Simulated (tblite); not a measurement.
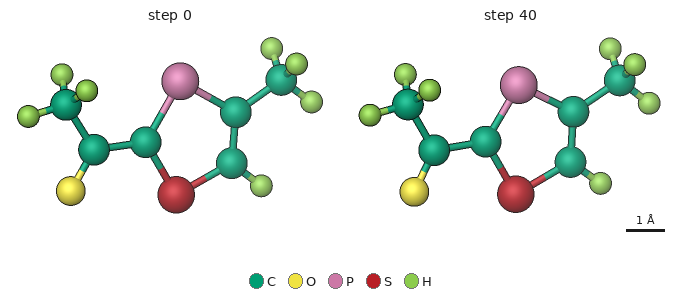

The structure of C6H7OPS before (left) and after (right) a relaxation, at one scale.

The picture is a ball-and-stick view, seen at a tilt.

Theory: GFN2-xTB geometry optimisation, gas phase in tblite. 

**Describe what moved and what it gained.**

Over 40 geometry steps the energy falls by 0.389 eV. The largest move after the best rigid fit is that of the P atom, 0.11 Å. Largest moves by element: P 0.11 Å, O 0.10 Å, H 0.09 Å, C 0.07 Å, S 0.02 Å. Among the contacts that change: C–P 1.845 → 1.725 Å, C–P 1.850 → 1.775 Å, C–O 1.248 → 1.214 Å, C–C 1.381 → 1.359 Å. Among the angles between lasting bonds that change: C–C–O 117.1° → 123.0°, P–C–C 117.2° → 121.3°, C–P–C 90.0° → 93.4°.

The GFN2-xTB geometry optimisation behind this (16 atoms in its input) needed 0.24 s (wall time) on one thread of Arm Neoverse V2, with a peak memory of 0.18 GiB. The host was shared with other jobs.
